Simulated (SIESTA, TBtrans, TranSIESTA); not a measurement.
# Green-function transport: two Na(100) faces with their outer planes 2.6 Å apart, first of a series, part 2 of 4

How does the conductance change along a series of junctions, the first being two Na(100) faces with their outer planes 2.6 Å apart? The current runs along the third cell vector; the first and last atoms are layers of the leads.

SIESTA 5.4.2, TranSIESTA 5.4.2 and TBtrans 5.4.2; LDA, numerical atomic orbitals (SZP), PseudoDojo norm-conserving files converted to PSML; Green functions with half-infinite leads (the session's first sound run).

So far. Step 2 (Bulk run of the lead): SIESTA lists orbital radii in bohr. The longest on the lead's atoms, 8.74 bohr, is 4.62 Å, so two such orbitals overlap up to 9.25 Å; the nearest atoms of layers two apart are 10.91 Å apart. The projectors of the pseudopotentials let the Hamiltonian reach a little farther than the overlap. Step 3 (The junction at zero bias, case gap 2.6 Å): The open region is not held to a fixed charge; it ends 0.0011 electron over neutrality, which is small.

**4. Transmission at zero bias, case gap 2.6 Å**

This step: LDA, numerical atomic orbitals (SZP), PseudoDojo norm-conserving files converted to PSML; open system by non-equilibrium Green functions (TBtrans 5.4.2).

With the Hamiltonian fixed, the transmission follows on an energy grid along the real axis; no further self-consistency is needed.

Contents of TBT.fdf:

```
TS.Voltage 0 eV
%block TBT.k
  12 0 0 0.0
  0 12 0 0.0
  0 0 1 0.0
%endblock TBT.k
%block TBT.Contour.line
  from -1.02 eV to 1.02 eV
  delta 0.04 eV
  method mid-rule
%endblock TBT.Contour.line
TBT.T.Bulk true
TBT.DOS.Gf true
TBT.T.Eig 0
TBT.Elecs.Eta 0.0001 eV
%include DEV.fdf
```

The run is started by

```
> OMP_NUM_THREADS=1 mpirun -n 4 tbtrans TBT.fdf > s0.tbt0.out
```

The program printed:

```text
[set-up: chosen lines alone; mixer, timer, moment and ruler lines and repeats of a warning are left out throughout]
                           *  WELCOME TO TBtrans  *
reinit: Reading from file TBT.fdf
reinit: System Label: DEV
tbt: Number of transport k-points = 74
tbt: Electronic temperature (reference)             =  300.0000 K
tbt: No applied bias
tbt:           >> Electrodes <<
tbt: >> Left
tbt:   Chemical shift                               =    0.000000 eV
tbt:   Electronic temperature                       =  300.000000 K
tbt:   Electrode self-energy imaginary Eta          =  0.1000E-03 eV
tbt: >> Right
tbt:   Chemical shift                               =    0.000000 eV
tbt:   Electronic temperature                       =  300.000000 K
tbt:   Electrode self-energy imaginary Eta          =  0.1000E-03 eV
ts:              >> TBtrans contour <<
 Left principal cell is perfect!
 Right principal cell is perfect!
Region (4): [A]-device
  [ 5 -- 8 ]
  [ 1 -- 4 ]
  [ 5 -- 8 ]
  [ 9 -- 12 ]
  [ 5 -- 8 ]
Region (2): [TRI] device region
tbt: [memory] sum of electrode and sparse: 812.000 kB
tbt: Estimated file size of DEV.TBT.nc: 1.430 MB
[...]
Currents (ensure entire Fermi function window):
Left -> Right, V [V] / I [A]:  0.00000     V /  0.00000     A
Left -> Right, V [V] / P [W]:  0.00000     V /  0.00000     W
```

Wall time 9.7 s (4 MPI ranks of Arm Neoverse N1, shared host); peak memory 0.17 GiB.

Numbers from this step:

- transmission at the Fermi level: 1.134
- open channels of the lead: 1.229
- conductance: 1.132 G₀
- conductance per area: 4.97e14 S/m²
- thermopower: -2.210 μV/K

One spin. The transmission by energy, zero at the Fermi level:

```tsv
energy (eV)	transmission
-1.000	0.749
-0.920	0.770
-0.800	0.828
-0.720	0.862
-0.600	0.891
-0.520	0.924
-0.400	0.949
-0.320	0.968
-0.200	1.03
-0.120	1.08
0.000	1.13
0.120	1.16
0.200	1.19
0.320	1.22
0.400	1.25
0.480	1.27
0.600	1.33
0.720	1.39
0.760	1.40
0.800	1.40
0.880	1.32
1.000	1.19
```

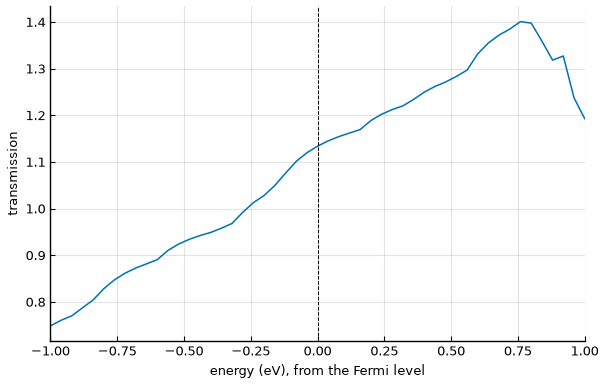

Transmission against energy.

At the mean Fermi level; k in fractions of b1, b2. Transmission by k, the first 40 of 74 rows:

```tsv
k1	k2	weight	t
-0.4167	0	0.01389	1.786
-0.3333	0	0.01389	0.9955
-0.25	0	0.01389	0.9986
-0.1667	0	0.01389	0.9996
-0.08333	0	0.01389	0.9999
0	0	0.006944	0.9999
0.5	0	0.006944	1.915
-0.4167	0.08333	0.01389	1.749
-0.3333	0.08333	0.01389	0.9947
-0.25	0.08333	0.01389	0.9983
-0.1667	0.08333	0.01389	0.9995
-0.08333	0.08333	0.01389	0.9998
0	0.08333	0.01389	0.9999
0.08333	0.08333	0.01389	0.9998
0.1667	0.08333	0.01389	0.9995
0.25	0.08333	0.01389	0.9983
0.3333	0.08333	0.01389	0.9947
0.4167	0.08333	0.01389	1.749
0.5	0.08333	0.01389	1.906
-0.4167	0.1667	0.01389	1.534
-0.3333	0.1667	0.01389	0.9921
-0.25	0.1667	0.01389	0.9969
-0.1667	0.1667	0.01389	0.9988
-0.08333	0.1667	0.01389	0.9995
0	0.1667	0.01389	0.9996
0.08333	0.1667	0.01389	0.9995
0.1667	0.1667	0.01389	0.9988
0.25	0.1667	0.01389	0.9969
0.3333	0.1667	0.01389	0.9921
0.4167	0.1667	0.01389	1.534
0.5	0.1667	0.01389	1.872
-0.4167	0.25	0.01389	0.9668
-0.3333	0.25	0.01389	0.9865
-0.25	0.25	0.01389	0.9938
-0.1667	0.25	0.01389	0.9969
-0.08333	0.25	0.01389	0.9983
0	0.25	0.01389	0.9986
0.08333	0.25	0.01389	0.9983
0.1667	0.25	0.01389	0.9969
0.25	0.25	0.01389	0.9938
```

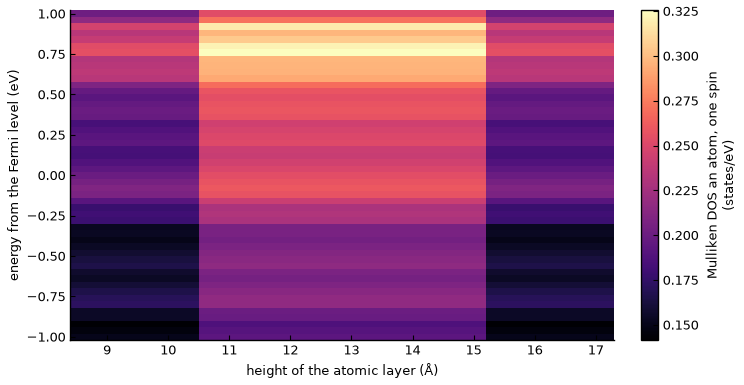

Mulliken DOS an atom, one spin over height of the atomic layer and energy from the Fermi level.

One spin. Table of open channels of the lead by energy, zero at the Fermi level:

```tsv
energy (eV)	open channels of the lead
-1.000	0.840
-0.800	0.951
-0.600	1.01
-0.400	1.01
-0.200	1.12
0.000	1.23
0.200	1.28
0.400	1.34
0.600	1.48
0.800	1.52
1.000	1.27
```

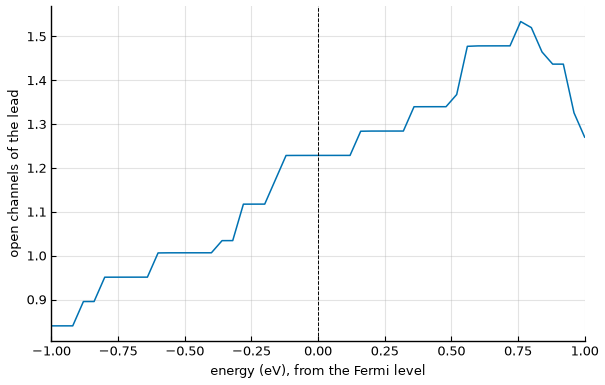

Open channels of the lead against energy.

The density of states, device has structure finer than the step of the table below, so its rows give means over 0.2 eV, whole bins alone (the curve runs from -1 to 1 eV). Peaks (eV: height): -0.80: 0.777, -0.08: 0.938, 0.76: 1.16, 0.92: 1.13.

One spin; device region. Density of states, device against energy, zero at the Fermi level; means over each step:

```tsv
energy (eV)	density of states, device (states/eV)
-0.8	0.741
-0.6	0.740
-0.4	0.726
-0.2	0.845
0.0	0.903
0.2	0.869
0.4	0.898
0.6	1.01
0.8	1.11
```

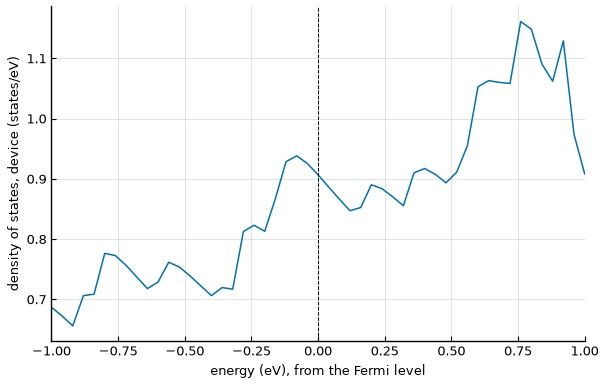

Density of states, device, plotted against energy.

The conductance is 1.13 G0. By hand: With G0 = 2e²/h = 77.48 µS, G = 1.13 × 77.48 µS = 87.7 µS, a resistance of 11.4 kΩ a cell. Mott's formula S = −(π²k²T/3e) d ln T/dE has the factor 7.33 µV/K × eV at 300 K; T(−0.05 eV) = 1.115 and T(+0.05 eV) = 1.148 give a slope of 0.287 per eV and S ≈ -2.11 µV/K, against -2.21 from the full integral. Per area that is a resistance of 0.00201 Ω µm², or 0.159 fΩ m² once the contact resistance of the lead's 1.229 channels (thermal mean) is taken off.

**5. The junction at zero bias, case gap 3.1 Å**

This step: LDA, numerical atomic orbitals (SZP), PseudoDojo norm-conserving files converted to PSML; open system by non-equilibrium Green functions (TranSIESTA 5.4.2).

Changed here: gap 3.1 Å.

Contents of DEV.fdf:

```
SystemLabel DEV
NumberOfAtoms 12
NumberOfSpecies 1
%block ChemicalSpeciesLabel
  1 11 Na
%endblock ChemicalSpeciesLabel
LatticeConstant 1.0 Ang
%block LatticeVectors
  4.200000 0.000000 0.000000
  0.000000 4.200000 0.000000
  0.000000 0.000000 26.200000
%endblock LatticeVectors
AtomicCoordinatesFormat Ang
%block AtomicCoordinatesAndAtomicSpecies
  0.000000 0.000000 1.050000 1
  2.100000 2.100000 3.150000 1
  0.000000 0.000000 5.250000 1
  2.100000 2.100000 7.350000 1
  0.000000 0.000000 9.450000 1
  2.100000 2.100000 11.550000 1
  0.000000 0.000000 14.650000 1
  2.100000 2.100000 16.750000 1
  0.000000 0.000000 18.850000 1
  2.100000 2.100000 20.950000 1
  0.000000 0.000000 23.050000 1
  2.100000 2.100000 25.150000 1
%endblock AtomicCoordinatesAndAtomicSpecies
XC.Functional LDA
XC.Authors PW92
PAO.BasisSize SZP
PAO.EnergyShift 0.01 Ry
PAO.SplitNorm 0.15
Mesh.Cutoff 300 Ry
ElectronicTemperature 300 K
Spin non-polarized
MaxSCFIterations 200
SCF.MustConverge true
SCF.DM.Tolerance 0.002
SCF.H.Tolerance 0.03 eV
TS.SCF.DM.Tolerance 0.0001
TS.SCF.H.Tolerance 2.205e-04 Ry
SCF.Mixer.Method Pulay
SCF.Mixer.Weight 0.05
SCF.Mixer.History 10
WriteMullikenPop 1
%block kgrid.MonkhorstPack
  6 0 0 0.0
  0 6 0 0.0
  0 0 2 0.0
%endblock kgrid.MonkhorstPack
%block TS.Elecs
  Left
  Right
%endblock TS.Elecs
%block TS.Elec.Left
  HS ELEC.TSHS
  DM-init bulk
  chemical-potential Left
  semi-inf-direction -A3
  electrode-position 1
  bulk true
  Eta 0.0001 eV
  Out-of-core true
  tbt.Out-of-core false
%endblock TS.Elec.Left
%block TS.Elec.Right
  HS ELEC.TSHS
  DM-init bulk
  chemical-potential Right
  semi-inf-direction +A3
  electrode-position end -1
  bulk true
  Eta 0.0001 eV
  Out-of-core true
  tbt.Out-of-core false
%endblock TS.Elec.Right
%block TS.ChemPots
  Left
  Right
%endblock TS.ChemPots
%block TS.ChemPot.Left
  mu V/2
  contour.eq
    begin
      C-Left
      T-Left
    end
%endblock TS.ChemPot.Left
%block TS.Contour.C-Left
  part circle
  from -80.0 eV + V/2 to -10 kT + V/2
  points 40
  method g-legendre
%endblock TS.Contour.C-Left
%block TS.Contour.T-Left
  part tail
  from prev to inf
  points 10
  method g-fermi
%endblock TS.Contour.T-Left
%block TS.ChemPot.Right
  mu -V/2
  contour.eq
    begin
      C-Right
      T-Right
    end
%endblock TS.ChemPot.Right
%block TS.Contour.C-Right
  part circle
  from -80.0 eV - V/2 to -10 kT - V/2
  points 40
  method g-legendre
%endblock TS.Contour.C-Right
%block TS.Contour.T-Right
  part tail
  from prev to inf
  points 10
  method g-fermi
%endblock TS.Contour.T-Right
TS.Elecs.Neglect.Principal true
TS.Contours.Eq.Pole 2.5 eV
%block TS.Contours.nEq
  neq
%endblock TS.Contours.nEq
%block TS.Contour.nEq.neq
  part line
  from -|V|/2 - 5 kT to |V|/2 + 5 kT
  delta 0.02 eV
  method mid-rule
%endblock TS.Contour.nEq.neq
Diag.ParallelOverK true
SaveElectrostaticPotential true
DM.UseSaveDM true
SolutionMethod transiesta
TS.Voltage 0 eV
TS.SCF.dQ.Converge false
TS.Contours.nEq.Eta 0.005 eV
```

The run is started by

```
> OMP_NUM_THREADS=1 mpirun -n 4 siesta DEV.fdf > s1.scf0.out
```

The program printed:

```text
[...]
initatomlists: Number of atoms, orbitals, and projectors:     12    96    96
siesta: k-grid: Number of k-points = 46
ts: Voltage                                         =    0.0000 Volts
Attempting to read DM, EDM from TSDE file... Failed...
Attempting to read DM from file... Failed...
InitMesh: MESH = 48 x 48 x 288 = 663552
[...]
iscf     Eharris(eV)        E_KS(eV)     FreeEng(eV)     dDmax    Ef(eV) dHmax(eV)
[...]
ts-scf:   15   -17689.670181   -17689.728598   -17689.728598  0.000486 -3.411721  0.133717
[...]
ts-scf:   17   -17689.931590   -17689.830234   -17689.830234  0.000879 -3.411721  0.007842
ts-q:    35.779    35.813     0.203    35.813     0.203 -0.221E-02
ts-scf:   18   -17689.819092   -17689.824695   -17689.824695  0.000049 -3.411721  0.000106
[...]
SCF Convergence by DM+H criterion
max |DM_out - DM_in|         :     0.0000489087
max |H_out - H_in|      (eV) :     0.0001063406
     Q(TS) - Q(dev)          :    -0.0022140737
SCF cycle converged after 18 iterations
Total charge                  [Q]  :    107.99779
Excess charge                [dQ]  : -2.21407E-03
siesta:         Total =  -14886.166858
siesta:         Fermi =      -3.411721
Job completed
```

Run time: 30 s. Hardware: 4 MPI ranks; peak memory 0.85 GiB.

The potential energy less E_F, planar mean oscillates, so the rows of the table below give means over windows of 2.09 Å about each position, cut where the curve ends. Its maxima inside the range that stand out by 2 % of the span (Å: eV): 2.1: 0.901, 4.2: 0.894, 6.3: 0.884, 8.4: 0.914, 10.5: 0.827, 13.1: 2.24, 15.7: 0.827, 17.8: 0.914, 19.9: 0.884, 22.0: 0.894, 24.1: 0.901. Its minima: 1.1: -2.87, 3.2: -2.89, 5.3: -2.90, 7.4: -2.90, 9.5: -2.88, 11.6: -2.95, 14.6: -2.95, 16.7: -2.88, 18.8: -2.90, 20.9: -2.90, 23.0: -2.89, 25.1: -2.87.

Electrostatic, planar mean. The potential energy less E_F, planar mean by z; means over each step:

```tsv
z (Å)	potential energy less E_F, planar mean (eV)
1.04	-0.571
3.13	-0.575
5.22	-0.582
7.31	-0.575
9.40	-0.563
11.49	-0.489
13.58	0.956
15.67	-0.610
17.77	-0.537
19.85	-0.566
21.95	-0.561
24.03	-0.555
```

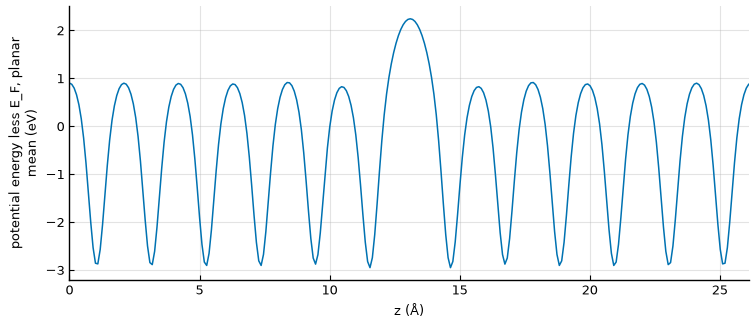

Potential energy less E_F, planar mean, plotted against z.

The open region is not held to a fixed charge; it ends 0.0022 electron under neutrality, which is small.

**6. Transmission at zero bias, case gap 3.1 Å**

This step: LDA, numerical atomic orbitals (SZP), PseudoDojo norm-conserving files converted to PSML; open system by non-equilibrium Green functions (TBtrans 5.4.2).

TBT.fdf is that of step 4.

The run is started by

```
> OMP_NUM_THREADS=1 mpirun -n 4 tbtrans TBT.fdf > s1.tbt0.out
```

The program printed:

```text
[set-up: chosen lines alone; mixer, timer, moment and ruler lines and repeats of a warning are left out throughout]
                           *  WELCOME TO TBtrans  *
reinit: Reading from file TBT.fdf
reinit: System Label: DEV
tbt: Number of transport k-points = 74
tbt: Electronic temperature (reference)             =  300.0000 K
tbt: No applied bias
tbt:           >> Electrodes <<
tbt: >> Left
tbt:   Chemical shift                               =    0.000000 eV
tbt:   Electronic temperature                       =  300.000000 K
[...]
tbt:   Chemical shift                               =    0.000000 eV
tbt:   Electronic temperature                       =  300.000000 K
tbt:   Electrode self-energy imaginary Eta          =  0.1000E-03 eV
ts:              >> TBtrans contour <<
 Left principal cell is perfect!
 Right principal cell is perfect!
Region (4): [A]-device
  [ 5 -- 8 ]
  [ 1 -- 4 ]
  [ 5 -- 8 ]
  [ 9 -- 12 ]
  [ 5 -- 8 ]
Region (2): [TRI] device region
tbt: [memory] sum of electrode and sparse: 812.000 kB
tbt: Estimated file size of DEV.TBT.nc: 1.430 MB
[...]
Currents (ensure entire Fermi function window):
Left -> Right, V [V] / I [A]:  0.00000     V /  0.00000     A
Left -> Right, V [V] / P [W]:  0.00000     V /  0.00000     W
```

Wall time 9.7 s (4 MPI ranks); peak memory 0.17 GiB.

One spin. Table of transmission by energy, zero at the Fermi level:

```tsv
energy (eV)	transmission
-1.000	0.593
-0.880	0.634
-0.760	0.682
-0.640	0.724
-0.520	0.767
-0.400	0.804
-0.280	0.842
-0.160	0.887
-0.040	0.939
0.000	0.955
0.040	0.971
0.160	1.01
0.280	1.05
0.400	1.09
0.520	1.13
0.640	1.18
0.760	1.22
0.880	1.14
1.000	1.04
```

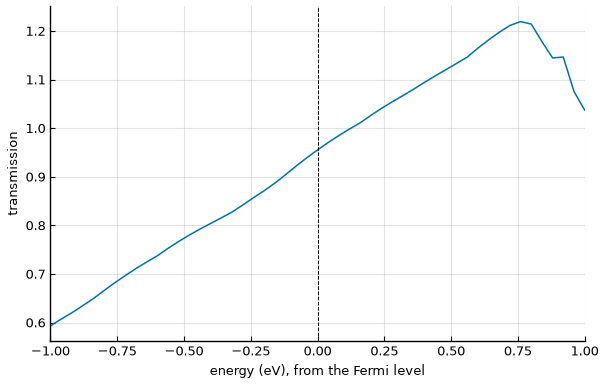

Transmission against energy.

The conductance is 0.955 G0, 16 % under that of the case gap 2.6 Å. By hand: Mott's formula S = −(π²k²T/3e) d ln T/dE has the factor 7.33 µV/K × eV at 300 K; T(−0.05 eV) = 0.9350 and T(+0.05 eV) = 0.9742 give a slope of 0.411 per eV and S ≈ -3.01 µV/K, against -3.01 from the full integral. Per area that is a resistance of 0.00238 Ω µm², or 0.532 fΩ m² once the contact resistance of the lead's 1.229 channels (thermal mean) is taken off.

**7. The junction at zero bias, case gap 3.6 Å**

This step: LDA, numerical atomic orbitals (SZP), PseudoDojo norm-conserving files converted to PSML; open system by non-equilibrium Green functions (TranSIESTA 5.4.2).

Changed here: gap 3.6 Å.

Changes to DEV.fdf since step 5:

```diff
@@ -10,3 +10,3 @@
   0.000000 4.200000 0.000000
-  0.000000 0.000000 26.200000
+  0.000000 0.000000 26.700000
 %endblock LatticeVectors
@@ -20,8 +20,8 @@
   2.100000 2.100000 11.550000 1
-  0.000000 0.000000 14.650000 1
-  2.100000 2.100000 16.750000 1
-  0.000000 0.000000 18.850000 1
-  2.100000 2.100000 20.950000 1
-  0.000000 0.000000 23.050000 1
-  2.100000 2.100000 25.150000 1
+  0.000000 0.000000 15.150000 1
+  2.100000 2.100000 17.250000 1
+  0.000000 0.000000 19.350000 1
+  2.100000 2.100000 21.450000 1
+  0.000000 0.000000 23.550000 1
+  2.100000 2.100000 25.650000 1
 %endblock AtomicCoordinatesAndAtomicSpecies
```

The run is started by

```
> OMP_NUM_THREADS=1 mpirun -n 4 siesta DEV.fdf > s2.scf0.out
```

The program printed:

```text
[...]
initatomlists: Number of atoms, orbitals, and projectors:     12    96    96
siesta: k-grid: Number of k-points = 46
ts: Voltage                                         =    0.0000 Volts
Attempting to read DM, EDM from TSDE file... Failed...
Attempting to read DM from file... Failed...
InitMesh: MESH = 48 x 48 x 288 = 663552
[...]
iscf     Eharris(eV)        E_KS(eV)     FreeEng(eV)     dDmax    Ef(eV) dHmax(eV)
[...]
ts-scf:   13   -17689.886087   -17689.819245   -17689.819245  0.000591 -3.417183  0.064981
[...]
ts-scf:   15   -17689.786378   -17689.776205   -17689.776205  0.000106 -3.417183  0.008069
ts-q:    35.759    35.813     0.213    35.813     0.213 -0.278E-02
ts-scf:   16   -17689.765897   -17689.771089   -17689.771089  0.000049 -3.417183  0.000443
[...]
SCF Convergence by DM+H criterion
max |DM_out - DM_in|         :     0.0000485682
max |H_out - H_in|      (eV) :     0.0004426594
     Q(TS) - Q(dev)          :    -0.0027802483
SCF cycle converged after 16 iterations
Total charge                  [Q]  :    107.99722
Excess charge                [dQ]  : -2.78025E-03
siesta:         Total =  -14886.113252
siesta:         Fermi =      -3.417183
Job completed
```

Wall time 29 s (4 MPI ranks); peak memory 0.86 GiB.

The potential energy less E_F, planar mean oscillates, so the rows of the table below give means over windows of 2.13 Å about each position, cut where the curve ends. Its maxima inside the range that stand out by 2 % of the span (Å: eV): 2.1: 0.902, 4.2: 0.896, 6.3: 0.887, 8.4: 0.913, 10.5: 0.831, 13.3: 2.57, 16.2: 0.831, 18.3: 0.913, 20.4: 0.887, 22.5: 0.896, 24.6: 0.903. Its minima: 1.0: -2.88, 3.2: -2.90, 5.3: -2.89, 7.3: -2.90, 9.5: -2.86, 11.6: -2.98, 15.1: -2.98, 17.2: -2.86, 19.4: -2.90, 21.4: -2.89, 23.5: -2.90, 25.7: -2.88.

Electrostatic, planar mean. Potential energy less E_F, planar mean against z; means over each step:

```tsv
z (Å)	potential energy less E_F, planar mean (eV)
1.06	-0.538
3.19	-0.543
5.32	-0.553
7.46	-0.546
9.58	-0.537
11.71	-0.381
13.84	1.61
15.97	-0.662
18.11	-0.566
20.23	-0.601
22.36	-0.596
24.50	-0.590
```

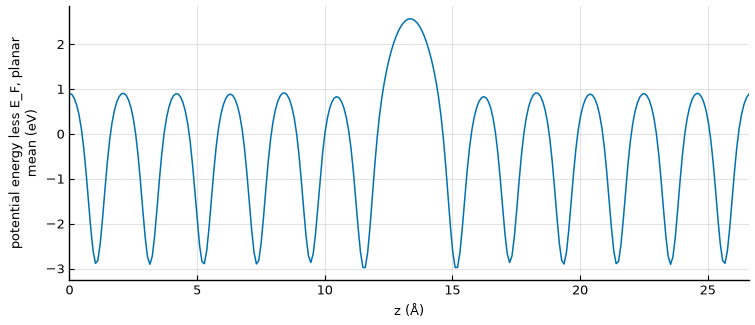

Potential energy less E_F, planar mean, plotted against z.

The open region is not held to a fixed charge; it ends 0.0028 electron under neutrality, which is small.

**8. Transmission at zero bias, case gap 3.6 Å**

This step: LDA, numerical atomic orbitals (SZP), PseudoDojo norm-conserving files converted to PSML; open system by non-equilibrium Green functions (TBtrans 5.4.2).

TBT.fdf is that of step 6.

The run is started by

```
> OMP_NUM_THREADS=1 mpirun -n 4 tbtrans TBT.fdf > s2.tbt0.out
```

The program printed:

```text
[set-up: chosen lines alone; mixer, timer, moment and ruler lines and repeats of a warning are left out throughout]
                           *  WELCOME TO TBtrans  *
reinit: Reading from file TBT.fdf
reinit: System Label: DEV
tbt: Number of transport k-points = 74
tbt: Electronic temperature (reference)             =  300.0000 K
tbt: No applied bias
tbt:           >> Electrodes <<
tbt: >> Left
tbt:   Chemical shift                               =    0.000000 eV
tbt:   Electronic temperature                       =  300.000000 K
[...]
tbt:   Chemical shift                               =    0.000000 eV
tbt:   Electronic temperature                       =  300.000000 K
tbt:   Electrode self-energy imaginary Eta          =  0.1000E-03 eV
ts:              >> TBtrans contour <<
 Left principal cell is perfect!
 Right principal cell is perfect!
Region (4): [A]-device
  [ 5 -- 8 ]
  [ 1 -- 4 ]
  [ 5 -- 7 ]
  [ 9 -- 12 ]
  [ 6 -- 8 ]
Region (2): [TRI] device region
tbt: [memory] sum of electrode and sparse: 807.000 kB
tbt: Estimated file size of DEV.TBT.nc: 1.430 MB
[...]
Currents (ensure entire Fermi function window):
Left -> Right, V [V] / I [A]:  0.00000     V /  0.00000     A
Left -> Right, V [V] / P [W]:  0.00000     V /  0.00000     W
```

Elapsed: 9.6 s, on 4 MPI ranks; peak memory 0.18 GiB.

One spin. The transmission by energy, zero at the Fermi level:

```tsv
energy (eV)	transmission
-1.000	0.428
-0.880	0.466
-0.760	0.507
-0.640	0.547
-0.520	0.588
-0.400	0.627
-0.280	0.666
-0.160	0.707
-0.040	0.751
0.000	0.766
0.040	0.781
0.160	0.823
0.280	0.866
0.400	0.908
0.520	0.950
0.640	0.995
0.760	1.03
0.880	0.971
1.000	0.885
```

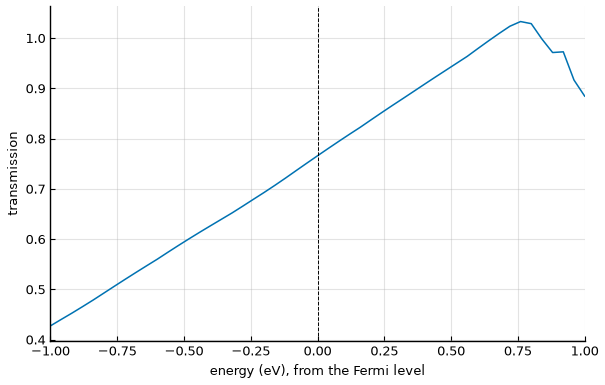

Transmission, plotted against energy.

The conductance is 0.766 G0, 32 % under that of the case gap 2.6 Å. Per area that is a resistance of 0.00297 Ω µm², or 1.12 fΩ m² once the contact resistance of the lead's 1.229 channels (thermal mean) is taken off.

(Part 2 of 4 ends here.)

[Logs are printed without paths, hosts, clocks, repeated set-up lines and the standing remarks that a program may print on its own settings, such as how far it seeks lower states.]

[Hosts, paths, dates, database ids (printed as entryN), source tags and the programs' standing remarks are cut or masked in the printed files.]

[The hand estimate by Mott's formula is printed only where it lies within 25 % of the full integral.]
